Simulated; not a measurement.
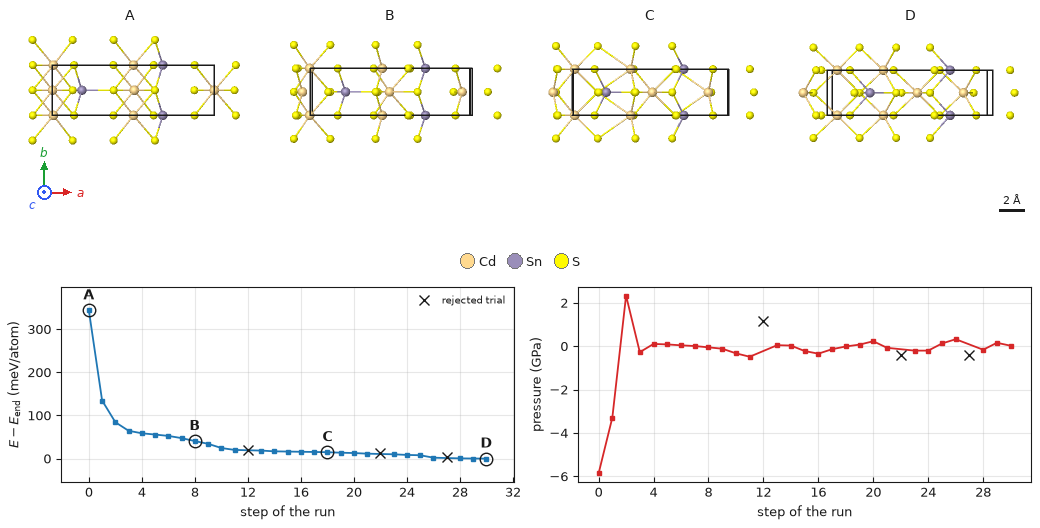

Frames of a relaxation of solid Cd$_{2}$SnS$_{4}$ (built on the Zr2FeS4-8 type type), marked on the history of the run. A ball-and-stick model of the conventional cell (2 times the calculation's cell), seen along the c axis. Lengths and directions refer to the drawn axes.

The calculation used DFT, PBEsol, plane waves, PAW.

Input file:
```yaml
crystal:
  lattice:
    - [7.48173341, -2.05541932, 0.0]
    - [7.48173341, 2.05541932, 0.0]
    - [-3.29886726, 0.0, 6.22255444]
  atoms:
    - { symbol: Cd, position: [0.49928895, 0.49928895, 0.5099582] }
    - { symbol: Cd, position: [0.99404564, 0.99404564, 0.98205074] }
    - { symbol: Sn, position: [0.31775618, 0.31775618, 0.65214708] }
    - { symbol: S, position: [0.62284956, 0.62284956, 0.95530226] }
    - { symbol: S, position: [0.12131354, 0.12131354, 0.45607287] }
    - { symbol: S, position: [0.37435987, 0.37435987, 0.04898996] }
    - { symbol: S, position: [0.86636039, 0.86636039, 0.52382889] }
kpoints:
  mp_grid: { grid: [6, 6, 4] }
hamiltonian:
  xc: pbesol
scf:
  occupations: { method: fermi_dirac, width: 0.03 }
relax:
  f_tol: 0.01
  cell: {}
  max_steps: 120
```

Command:
```bash
dft run input.yaml --threads 4 --pin off --max-ram 4608MiB --backend cpu --events-out ev --progress --plain --runs-dir out
```

Q: What happens along the run?

A: The run was cut off at its time limit before the relaxation converged, so the last structure is only a point on the way. Cd1 moves most relative to the cell: 2.24 Å along [−2 0 −3]. Largest moves by element: Cd 2.24 Å, Sn 1.22 Å, S 0.84 Å. The drawn cell changes as follows: a 14.963 → 15.080 Å (+0.8 %), b 4.111 → 3.695 Å (−10.1 %), c 7.043 → 6.734 Å (−4.4 %), β 117.9° → 123.4°; the volume changes by −18.1 %. Some distances before and after: Cd1–S6 5.493 → 2.704 Å, Cd1–S6 (another image) 2.890 → 5.326 Å, Sn3–S4 4.838 → 2.847 Å, Cd1–S7 2.894 → 4.258 Å. New bonds form, among them: Cd1–S6 (another periodic image) (5.49 → 2.70 Å), Sn3–S4 (4.84 → 2.85 Å). Bonds break, among them: Cd1–S6 (2.89 → 5.33 Å), Cd1–S7 (2.89 → 4.26 Å). Among the angles between lasting bonds that change: Cd1–S5–Cd2 92.0° → 135.5°, Cd1–S5–Sn3 123.9° → 87.7°, Cd2–S5–Sn3 124.6° → 89.4°. The space group stays Cm (No. 8). Over 27 accepted moves (30 points after the start) the energy falls by 344 meV per atom. Largest force component: 2.4 eV/Å at the start, 0.018 eV/Å at the end. Pressure: −5.86 GPa at the start and 0.02 GPa at the end. The line search rejected the trial steps at points 12, 22, 27 of the run. From step 0 to 8: Cd1 moves most (0.77 Å), volume −4.5 %, energy −303 meV per atom. From step 8 to 18: Cd1 moves most (0.95 Å), volume −4.7 %, energy −25.8 meV per atom. From step 18 to 30: Sn3 moves most (0.68 Å), volume −10.1 %, energy −14.8 meV per atom.

```tsv
step	E − E(0), meV/atom	largest force component, eV/Å	pressure, GPa	volume, Å³/atom	note
0	0.00	2.4462	-5.86	27.340	
1	-208.84	0.8695	-3.29	25.630	
2	-259.11	0.7065	2.33	23.939	
3	-278.99	0.4330	-0.27	24.985	
4	-284.78	0.2193	0.11	25.076	
5	-287.73	0.1368	0.09	25.443	
6	-290.87	0.1535	0.04	25.740	
7	-296.01	0.1666	0.01	25.959	
8	-302.87	0.2121	-0.05	26.122	
9	-309.21	0.1719	-0.11	26.163	
10	-318.95	0.1605	-0.33	26.191	
11	-323.35	0.1488	-0.48	25.932	
12	-322.79	0.2370	1.17	24.669	rejected
13	-324.89	0.2269	0.05	25.729	
14	-326.60	0.0713	0.03	25.438	
15	-327.14	0.1204	-0.22	25.373	
16	-327.66	0.0953	-0.34	25.183	
17	-328.07	0.0861	-0.14	25.105	
18	-328.68	0.1338	-0.01	24.884	
19	-329.80	0.2169	0.08	24.518	
21	-332.02	0.1970	-0.07	23.998	
22	-330.42	0.3842	-0.41	23.491	rejected
23	-333.49	0.0963	-0.20	23.662	
24	-334.96	0.1476	-0.20	23.316	
25	-335.68	0.3426	0.13	22.742	
26	-341.35	0.1517	0.33	22.214	
27	-340.79	0.2450	-0.42	22.572	rejected
28	-342.95	0.1226	-0.16	22.422	
29	-343.29	0.0793	0.16	22.374	
30	-343.52	0.0181	0.02	22.379
```

Cost: the PBEsol relaxation behind this (7 atoms in its input) was stopped at its time limit after 5.7 min of wall time on 4 threads of Arm Neoverse V1, with a peak memory of 0.75 GiB. The host was shared with other jobs. The program was a development build.
